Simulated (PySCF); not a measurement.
```xyz
7

Bi    0.0000    0.0000    0.0000
N     2.2739    0.0000    0.0000
C     3.4735    0.0000    0.0000
N    -1.1369    1.9693    0.0000
C    -1.7367    3.0082    0.0000
N    -1.1370   -1.9693    0.0000
C    -1.7368   -3.0081    0.0000
```

Core potentials replace the inner electrons of Bi.

Level of theory: RKS BP86, Bi def2-SVP with ECP60, N def2-SVP, C def2-SVP; non-relativistic Hamiltonian with scalar-relativistic core potentials where named; density fitting (PySCF 2.14.0).

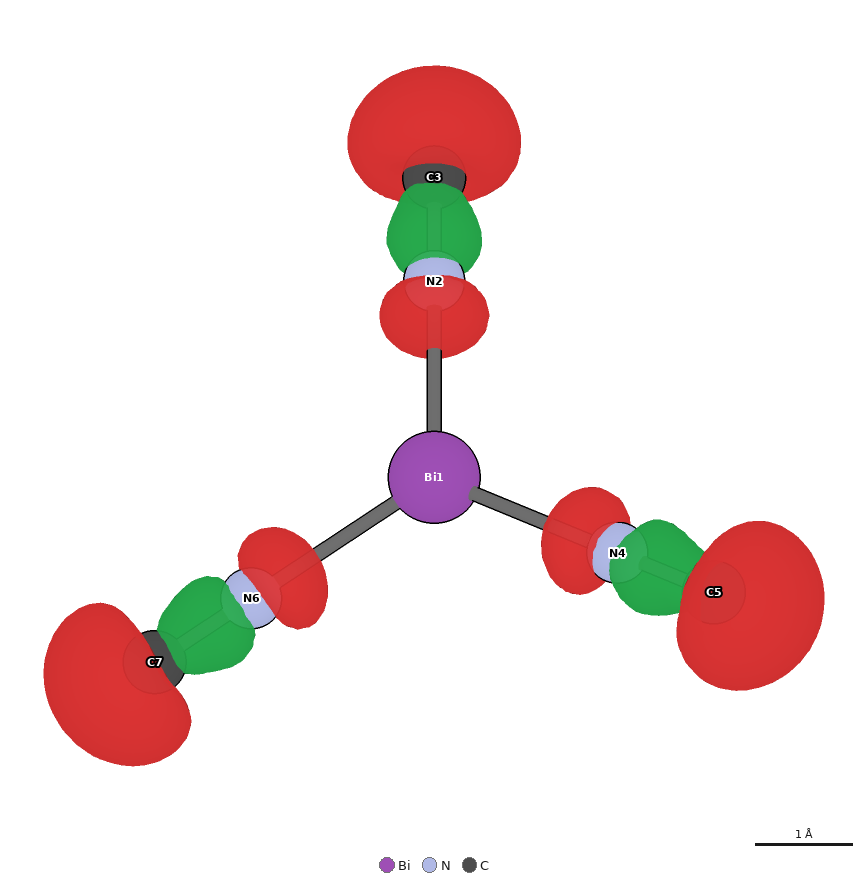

C$_{3}$BiN$_{3}$ (charge +2). The LUMO at ±0.15 Å⁻³ᐟ² (green and red are the two phases), seen at a tilt.

Question: What is the character of this orbital?

Answer: It lies mainly on C3 (about 25 %), C5 (about 25 %), C7 (about 25 %), N2 (about 10 %), N6 (about 10 %) and N4 (about 10 %); it is symmetric in the molecular plane (an in-plane orbital: σ, lone-pair or in-plane π type). Its energy is −17.46 eV.

Run time: the PySCF run behind this (7 atoms in its input) took 73 s (wall time) on 2 threads of Intel Xeon at 2.7 GHz. The host was shared with other jobs, which can slow a run.
